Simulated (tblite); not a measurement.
# Geometry relaxation, with input and output: Si11P17H33 (part 1 of 4)

- system: Si11P17H33
- method: GFN2-xTB geometry optimisation, gas phase (tblite 0.8.0)

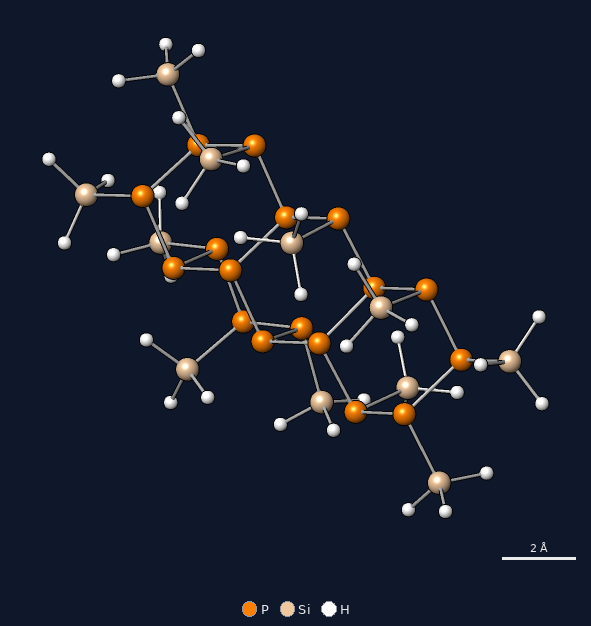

Figure 1. The starting structure (ball-and-stick view, seen at a tilt). Bond lengths as drawn: H–Si 1.46 to 1.48 Å, P–P 2.20 to 2.25 Å and P–Si 2.17 to 2.19 Å.

## Input file
```
{"job": {"kind": "relax", "xc": "GFN2-xTB", "basis": "xTB"}, "charge": 0, "multiplicity": 1}
P     -3.082500    -0.995200    -1.160200
P     -4.720800    -0.984400     0.346400
P     -3.131400     1.131600    -1.885400
P     -3.089500     1.221900     2.458800
P     -4.737200     1.172600     0.977100
P      3.601800    -0.696400    -1.235500
P      5.200500    -0.931500     0.317100
P      0.250200    -0.908100    -1.223800
P      1.923700    -0.847300     0.205100
P     -1.396800    -0.936200     0.266500
P      0.182900     1.114200    -2.141200
P     -1.595100     1.059100    -3.477700
P      5.234500     1.133200     1.208800
P      3.521000     1.108100     2.598700
P      1.891200     1.208800     1.089900
P      0.213400     1.067100     2.554900
P     -1.410000     1.169900     1.022300
Si    -6.367600    -1.064200    -1.072100
H     -6.594900     0.283500    -1.623900
H     -7.581400    -1.521100    -0.385300
H     -6.034600    -1.987400    -2.158200
Si    -4.864000     1.116100    -3.217800
H     -5.405300    -0.244300    -3.285900
H     -4.455900     1.547900    -4.561300
H     -5.892200     2.029700    -2.697500
Si    -3.144600    -0.811100     3.255500
H     -3.048300    -1.770700     2.143600
H     -4.397700    -1.024200     3.985100
H     -2.003100    -1.012300     4.165000
Si    -6.369000     1.216200     2.419700
H     -7.068300    -0.075700     2.398700
H     -7.312300     2.290300     2.061000
H     -5.830800     1.463200     3.759600
Si     3.741600     1.454200    -1.585900
H      2.578100     2.127500    -0.998200
H      3.771200     1.708300    -3.042600
H      4.977000     1.980300    -1.001000
Si     6.879000    -0.858900    -1.072500
H      6.405500    -1.179600    -2.426200
H      7.888400    -1.841700    -0.663400
H      7.467700     0.483300    -1.053200
Si     1.622300     0.906900    -3.783600
H      2.133800     2.243000    -4.147000
H      0.938200     0.313300    -4.944500
H      2.720000     0.050600    -3.355100
Si    -1.646700    -1.032700    -4.080800
H     -0.402400    -1.698000    -3.648800
H     -1.767500    -1.120000    -5.537900
H     -2.796200    -1.695100    -3.448000
Si     6.796100     0.948100     2.721300
H      6.678300    -0.367800     3.385000
H      6.644100     2.018500     3.715600
H      8.114200     1.059200     2.082100
Si     3.472200    -0.971000     3.242400
H      2.356700    -1.174700     4.179200
H      4.738700    -1.300000     3.921500
H      3.308700    -1.850700     2.074100
Si     0.228100    -1.058600     3.018100
H      1.364100    -1.713200     2.352900
H     -1.014200    -1.683400     2.523700
H      0.327300    -1.248600     4.472700
```

The first line tells a small driver script what to run in tblite; the rest is the geometry in Å.

Run as:
```bash
OMP_NUM_THREADS=4 python <driver script> task.json out
```

## What the program printed
```
step      E/eV     max force
  0   -2146.47905    1.941
  1   -2147.05248    1.011
  2   -2147.46955    0.751
  3   -2147.65515    0.713
  4   -2148.02999    1.025
  5   -2148.40468    1.127
  6   -2148.75322    0.973
  7   -2148.97060    0.664
  8   -2149.12564    0.631
  9   -2149.26673    0.606
 10   -2149.43673    0.668
 11   -2149.60932    0.512
 12   -2149.75420    0.462
 13   -2149.85868    0.487
 14   -2149.92927    0.463
 15   -2149.98110    0.304
 16   -2150.01677    0.268
 17   -2150.04607    0.236
 18   -2150.07778    0.255
 19   -2150.10691    0.307
 20   -2150.13058    0.263
 21   -2150.14984    0.198
 22   -2150.16535    0.164
 23   -2150.17858    0.205
 24   -2150.19113    0.213
 25   -2150.20374    0.190
 26   -2150.21661    0.188
 27   -2150.22811    0.191
 28   -2150.23694    0.133
 29   -2150.24398    0.126
 30   -2150.25034    0.132
 31   -2150.25651    0.151
 32   -2150.26327    0.155
 33   -2150.27137    0.185
 34   -2150.28058    0.183
 35   -2150.28948    0.137
 36   -2150.29681    0.123
 37   -2150.30291    0.123
 38   -2150.30945    0.139
 39   -2150.31798    0.127
 40   -2150.32828    0.159
 41   -2150.33868    0.168
 42   -2150.34746    0.170
 43   -2150.35413    0.125
 44   -2150.35936    0.118
 45   -2150.36428    0.125
 46   -2150.36948    0.146
 47   -2150.37505    0.172
 48   -2150.38064    0.156
 49   -2150.38570    0.125
 50   -2150.39005    0.128
 51   -2150.39397    0.115
 52   -2150.39789    0.113
 53   -2150.40190    0.124
 54   -2150.40597    0.131
 55   -2150.41012    0.108
 56   -2150.41406    0.095
 57   -2150.41744    0.101
 58   -2150.42043    0.105
 59   -2150.42345    0.103
 60   -2150.42678    0.103
 61   -2150.43033    0.093
 62   -2150.43359    0.078
 63   -2150.43634    0.082
 64   -2150.43882    0.077
 65   -2150.44137    0.087
 66   -2150.44430    0.095
 67   -2150.44801    0.113
 68   -2150.45274    0.116
 69   -2150.45782    0.123
 70   -2150.46189    0.081
 71   -2150.46461    0.094
 72   -2150.46674    0.101
 73   -2150.46926    0.092
 74   -2150.47331    0.090
 75   -2150.47825    0.102
 76   -2150.48262    0.108
 77   -2150.48726    0.101
 78   -2150.49081    0.078
 79   -2150.49348    0.069
 80   -2150.49586    0.072
 81   -2150.49858    0.074
 82   -2150.50141    0.084
 83   -2150.50389    0.079
 84   -2150.50584    0.072
 85   -2150.50763    0.072
 86   -2150.50959    0.068
 87   -2150.51169    0.078
 88   -2150.51367    0.073
 89   -2150.51561    0.079
 90   -2150.51776    0.073
 91   -2150.51974    0.067
 92   -2150.52230    0.085
 93   -2150.52548    0.086
 94   -2150.52907    0.086
 95   -2150.53247    0.085
 96   -2150.53522    0.086
 97   -2150.53739    0.073
 98   -2150.53947    0.094
 99   -2150.54177    0.091
100   -2150.54423    0.078
101   -2150.54658    0.071
102   -2150.54852    0.065
103   -2150.55001    0.070
104   -2150.55124    0.074
105   -2150.55245    0.058
106   -2150.55388    0.061
107   -2150.55568    0.066
108   -2150.55813    0.064
109   -2150.55940    0.060
110   -2150.56100    0.060
111   -2150.56226    0.061
112   -2150.56376    0.063
113   -2150.56536    0.068
114   -2150.56713    0.064
115   -2150.56879    0.058
116   -2150.57025    0.056
117   -2150.57155    0.052
118   -2150.57282    0.060
119   -2150.57408    0.061
120   -2150.57539    0.070
121   -2150.57688    0.076
122   -2150.57865    0.066
123   -2150.58055    0.058
124   -2150.58217    0.060
125   -2150.58336    0.062
126   -2150.58450    0.074
127   -2150.58593    0.062
128   -2150.58835    0.067
129   -2150.59011    0.065
130   -2150.59178    0.058
131   -2150.59280    0.044
132   -2150.59369    0.044
133   -2150.59461    0.056
134   -2150.59577    0.062
135   -2150.59711    0.075
136   -2150.59843    0.069
137   -2150.59955    0.052
138   -2150.60048    0.046
139   -2150.60136    0.051
140   -2150.60226    0.047
141   -2150.60326    0.067
142   -2150.60448    0.056
143   -2150.60611    0.061
144   -2150.60786    0.072
145   -2150.60958    0.066
146   -2150.61095    0.051
147   -2150.61200    0.050
148   -2150.61296    0.055
149   -2150.61407    0.067
150   -2150.61541    0.067
151   -2150.61688    0.070
152   -2150.61818    0.051
153   -2150.61915    0.040
154   -2150.61985    0.041
155   -2150.62048    0.049
156   -2150.62115    0.046
157   -2150.62195    0.043
158   -2150.62284    0.050
159   -2150.62382    0.049
160   -2150.62465    0.040
161   -2150.62531    0.032
162   -2150.62582    0.034
163   -2150.62634    0.039
164   -2150.62701    0.046
165   -2150.62785    0.048
166   -2150.62873    0.041
167   -2150.62945    0.035
168   -2150.62998    0.035
169   -2150.63039    0.031
170   -2150.63078    0.033
171   -2150.63127    0.046
172   -2150.63187    0.046
173   -2150.63253    0.035
174   -2150.63315    0.041
175   -2150.63369    0.035
176   -2150.63421    0.039
177   -2150.63477    0.040
178   -2150.63533    0.040
179   -2150.63582    0.034
180   -2150.63620    0.030
181   -2150.63657    0.037
182   -2150.63698    0.036
183   -2150.63743    0.037
184   -2150.63787    0.037
185   -2150.63825    0.028
186   -2150.63857    0.025
187   -2150.63885    0.024
188   -2150.63911    0.027
189   -2150.63940    0.026
190   -2150.63974    0.030
191   -2150.64014    0.033
192   -2150.64055    0.039
193   -2150.64097    0.041
194   -2150.64142    0.035
195   -2150.64185    0.034
196   -2150.64219    0.027
197   -2150.64247    0.032
198   -2150.64275    0.031
199   -2150.64309    0.032
200   -2150.64347    0.030
201   -2150.64381    0.031
202   -2150.64407    0.026
203   -2150.64424    0.018
```

## Trajectory as extended XYZ (Å, eV, eV/Å), 14 of the 24 frames kept, from step=0 to step=203
```
61
Properties=species:S:1:pos:R:3:forces:R:3 step=0 energy=-2146.47905
P    -3.0825   -0.9952   -1.1602   -0.4000   0.5490   0.7480
P    -4.7208   -0.9844    0.3464    0.7360   0.2220   0.4430
P    -3.1314    1.1316   -1.8854    1.0930  -0.0610   0.3570
P    -3.0895    1.2219    2.4588    0.0460   0.9660  -0.6990
P    -4.7372    1.1726    0.9771    0.9760  -0.2000  -0.7140
P     3.6018   -0.6964   -1.2355    0.2040  -1.1730   0.8720
P     5.2005   -0.9315    0.3171   -0.8870   0.2190   0.4670
P     0.2502   -0.9081   -1.2238    0.0650   0.1700   0.0630
P     1.9237   -0.8473    0.2051    0.0400   0.5000  -0.8830
P    -1.3968   -0.9362    0.2665    0.1400   0.3410  -0.8040
P     0.1829    1.1142   -2.1412   -0.9400   0.3290   0.4580
P    -1.5951    1.0591   -3.4777    0.1260   1.0820   0.9340
P     5.2345    1.1332    1.2088   -0.4760  -0.2660   0.1730
P     3.5210    1.1081    2.5987   -0.0460   1.0810  -0.5500
P     1.8912    1.2088    1.0899   -0.6340  -0.4400   0.9860
P     0.2134    1.0671    2.5549   -0.0030   1.0390  -0.6960
P    -1.4100    1.1699    1.0223    0.2850  -0.1800   0.3170
Si   -6.3676   -1.0642   -1.0721   -1.2360   0.1040  -0.4580
H    -6.5949    0.2835   -1.6239   -0.4420  -0.2820   0.4090
H    -7.5814   -1.5211   -0.3853    0.1450  -0.0290   0.1110
H    -6.0346   -1.9874   -2.1582   -0.0090  -0.1730   0.0960
Si   -4.8640    1.1161   -3.2178   -0.5290   0.2070  -1.0890
H    -5.4053   -0.2443   -3.2859    0.2080   0.1060  -0.5580
H    -4.4559    1.5479   -4.5613    0.0190   0.0210   0.0780
H    -5.8922    2.0297   -2.6975    0.1910   0.0630  -0.0370
Si   -3.1446   -0.8111    3.2555   -0.2790  -1.1060   0.9900
H    -3.0483   -1.7707    2.1436   -0.0550  -0.2090   0.3700
H    -4.3977   -1.0242    3.9851   -0.0690   0.1240  -0.1060
H    -2.0031   -1.0123    4.1650   -0.6350   0.3210   0.2510
Si   -6.3690    1.2162    2.4197   -1.0450  -0.0630   0.8680
H    -7.0683   -0.0757    2.3987   -0.0370   0.0090   0.0210
H    -7.3123    2.2903    2.0610    0.1830  -0.0940  -0.0850
H    -5.8308    1.4632    3.7596   -0.0260   0.0250   0.0520
Si    3.7416    1.4542   -1.5859    0.5450   1.7490  -0.6430
H     2.5781    2.1275   -0.9982    0.2460   0.2180  -0.3720
H     3.7712    1.7083   -3.0426    0.7610   0.1250   0.6600
H     4.9770    1.9803   -1.0010   -0.0490   0.2180  -0.5600
Si    6.8790   -0.8589   -1.0725    0.9580   0.1380  -0.8960
H     6.4055   -1.1796   -2.4262    0.0140   0.0170   0.0360
H     7.8884   -1.8417   -0.6634   -0.1140   0.0010   0.1220
H     7.4677    0.4833   -1.0532    0.0820   0.0580  -0.0510
Si    1.6223    0.9069   -3.7836   -0.1960  -0.1670  -1.3350
H     2.1338    2.2430   -4.1470   -0.4130  -0.1570  -0.0310
H     0.9382    0.3133   -4.9445    0.1050   0.0190  -0.0460
H     2.7200    0.0506   -3.3551   -0.4540  -0.5440  -0.5720
Si   -1.6467   -1.0327   -4.0808    0.1160  -1.4620  -0.7820
H    -0.4024   -1.6980   -3.6488   -0.1720  -0.0570  -0.2100
H    -1.7675   -1.1200   -5.5379   -0.0030   0.1690   0.0420
H    -2.7962   -1.6951   -3.4480    0.0310  -0.1500  -0.4880
Si    6.7961    0.9481    2.7213    0.8360  -0.3770   1.0460
H     6.6783   -0.3678    3.3850    0.2210   0.1810  -0.0100
H     6.6441    2.0185    3.7156   -0.0700  -0.0430  -0.1320
H     8.1142    1.0592    2.0821   -0.1250  -0.0050  -0.1020
Si    3.4722   -0.9710    3.2424    0.5180  -1.3480   0.9750
H     2.3567   -1.1747    4.1792    0.7710   0.2420   0.1810
H     4.7387   -1.3000    3.9215   -0.1520   0.0990  -0.1150
H     3.3087   -1.8507    2.0741    0.2600  -0.2040   0.3210
Si    0.2281   -1.0586    3.0181   -0.2800  -1.4770   0.2550
H     1.3641   -1.7132    2.3529   -0.8370  -0.2820   0.2020
H    -1.0142   -1.6834    2.5237    0.8610  -0.2880   0.2170
H     0.3273   -1.2486    4.4727   -0.1700   0.1280  -0.0940
61
Properties=species:S:1:pos:R:3:forces:R:3 step=2 energy=-2147.46955
P    -3.0992   -0.9720   -1.1309   -0.1440   0.2420   0.1100
P    -4.6994   -0.9754    0.3601   -0.2200   0.0760   0.0260
P    -3.0953    1.1320   -1.8755   -0.0910   0.2030  -0.0350
P    -3.0868    1.2520    2.4338    0.0810  -0.1060  -0.0810
P    -4.7064    1.1661    0.9543   -0.1070   0.0550   0.0340
P     3.6122   -0.7312   -1.2024    0.2000   0.2430   0.1040
P     5.1736   -0.9235    0.3316    0.2100  -0.0010   0.0250
P     0.2526   -0.8993   -1.2252    0.0160   0.2120  -0.3130
P     1.9240   -0.8276    0.1697   -0.0920   0.1190  -0.2090
P    -1.3895   -0.9226    0.2343    0.1550   0.1060  -0.1960
P     0.1503    1.1295   -2.1273    0.0240   0.2550  -0.0510
P    -1.5902    1.0907   -3.4426    0.0170  -0.2090   0.1100
P     5.2212    1.1222    1.2217    0.1630  -0.0890   0.3580
P     3.5173    1.1412    2.5822   -0.1360  -0.1380   0.1660
P     1.8645    1.1930    1.1285   -0.2050   0.0060   0.1630
P     0.2113    1.0969    2.5320   -0.1900  -0.2430   0.1890
P    -1.3970    1.1648    1.0331    0.1640   0.0870  -0.0630
Si   -6.4083   -1.0622   -1.0856    0.0130  -0.1240   0.0820
H    -6.6173    0.2750   -1.6069   -0.4710   0.0870   0.1800
H    -7.5801   -1.5247   -0.3772   -0.2090  -0.1680   0.2820
H    -6.0358   -1.9954   -2.1535   -0.0670  -0.1200   0.1040
Si   -4.8773    1.1246   -3.2538    0.2140   0.0810   0.0190
H    -5.3964   -0.2406   -3.3128    0.1210   0.0360  -0.4950
H    -4.4533    1.5512   -4.5645    0.1340   0.1760  -0.3700
H    -5.8845    2.0335   -2.6993    0.0990   0.0890  -0.0460
Si   -3.1565   -0.8457    3.2892   -0.1760   0.0990   0.0310
H    -3.0506   -1.7815    2.1619   -0.0270  -0.2360   0.3690
H    -4.4073   -1.0196    3.9838   -0.4620   0.0380   0.1320
H    -2.0283   -0.9984    4.1815   -0.2150   0.2000   0.5170
Si   -6.4009    1.2133    2.4474    0.1260  -0.0540  -0.0200
H    -7.0723   -0.0786    2.4000   -0.1530  -0.1580   0.0400
H    -7.3066    2.2884    2.0565   -0.0130   0.0650  -0.0990
H    -5.8317    1.4648    3.7647   -0.0160   0.0380   0.1760
Si    3.7607    1.5133   -1.6066    0.0680   0.0910   0.1390
H     2.5882    2.1389   -1.0147    0.0780   0.2720  -0.2240
H     3.8070    1.7158   -3.0230    0.6170   0.1920  -0.3160
H     4.9818    1.9938   -1.0246    0.4360   0.3950  -0.2520
Si    6.9097   -0.8530   -1.1020   -0.0280   0.0780   0.0020
H     6.4055   -1.1796   -2.4283   -0.0210  -0.0270  -0.1870
H     7.8851   -1.8433   -0.6572    0.0090  -0.0730   0.1170
H     7.4733    0.4887   -1.0559    0.1650   0.1880  -0.0650
Si    1.6109    0.9004   -3.8283   -0.2630  -0.0380   0.0240
H     2.1152    2.2377   -4.1499   -0.2880  -0.0050  -0.1190
H     0.9387    0.3107   -4.9545   -0.2170  -0.2050  -0.5510
H     2.6976    0.0263   -3.3826   -0.4310  -0.3610  -0.4970
Si   -1.6424   -1.0799   -4.1076    0.0010   0.0200  -0.0800
H    -0.4066   -1.7032   -3.6580    0.1080  -0.2170  -0.1380
H    -1.7681   -1.1126   -5.5433   -0.0260   0.1220  -0.3930
H    -2.7968   -1.7037   -3.4701   -0.1060  -0.2210  -0.3470
Si    6.8258    0.9345    2.7591    0.1150  -0.0190   0.1360
H     6.6891   -0.3648    3.3879    0.2200  -0.2480   0.2370
H     6.6409    2.0186    3.7121   -0.0430   0.1040   0.0720
H     8.1107    1.0590    2.0766    0.0410  -0.0030  -0.1200
Si    3.4928   -1.0139    3.2748    0.1500   0.0670  -0.0330
H     2.3883   -1.1647    4.1925    0.3110   0.1180   0.4720
H     4.7407   -1.2980    3.9212    0.5150  -0.0830   0.2450
H     3.3207   -1.8612    2.0895    0.1990  -0.2380   0.2880
Si    0.2183   -1.1041    3.0292    0.0240   0.2040   0.2280
H     1.3303   -1.7297    2.3596   -0.2690  -0.4620  -0.0350
H    -0.9828   -1.7016    2.5310    0.0190  -0.5790  -0.0440
H     0.3194   -1.2434    4.4722   -0.1290   0.0600   0.2040
```

Cost: the GFN2-xTB geometry optimisation behind this (61 atoms in its input) took 28 s of wall time on 4 threads of Arm Neoverse V1, with a peak memory of 0.13 GiB. The host was shared, so the time is rough.
